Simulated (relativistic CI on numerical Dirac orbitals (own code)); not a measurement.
Relativistic CI calculation for Nb³⁺

System: Nb³⁺.
Method: Dirac-Coulomb-Breit CI, KLI orbitals optimised for each configuration, model QED (radiative potential, 1s self-energy scaled to tabulated hydrogen-like ionisation energies), valence Slater integrals scaled by 0.85, one configuration in a parametric crystal field (relativistic CI on numerical Dirac orbitals, in-house).

The input:
```
atom Nb  Z=41  charge=3  electrons=38
nucleus A=93  rms_radius_fm=4.3240
hamiltonian dirac-coulomb  breit=on  qed=on  c_scale=1
orbitals kli  potential=per-configuration
slater_scale 0.85
correlation none
mixing on
configurations
  [Kr] 4d2
end
crystal_field Oh 10Dq=29900
```

The program writes its results to a structured record and prints no log; tables and figures of this report are taken from that record.

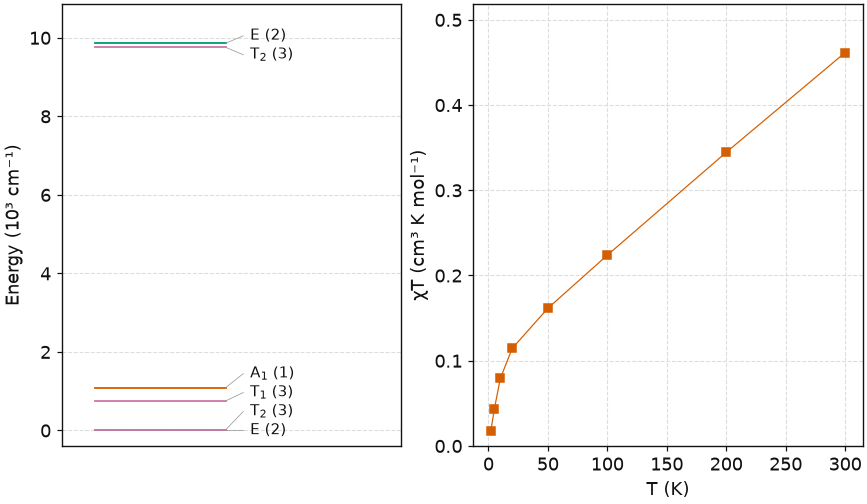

Fig. 1: Nb³⁺ (4d²) in a field of Oh symmetry with 10Dq = 29,900 cm⁻¹. Labels give the double-group representation and, in brackets, the degeneracy; the lowest 6 of 20 levels are drawn. One open-shell configuration in a parametric field without covalency; powder susceptibility by Van Vleck's formula. The ground level is E, a doublet, with total spin S = 1.00 (from expectation values). The next level lies at 18 cm⁻¹ (T₂). The field lowers the ground state by 21,500 cm⁻¹ against the free ion. χT is 0.0175 cm³ K mol⁻¹ at 2 K, 0.162 at 50 K and 0.462 at 300 K, an effective moment of 1.92 μB at room temperature.

Summary:

```
       quantity                      value
        outcome                  converged
levels computed                         20
       hardware  1 CPU thread, shared host
```
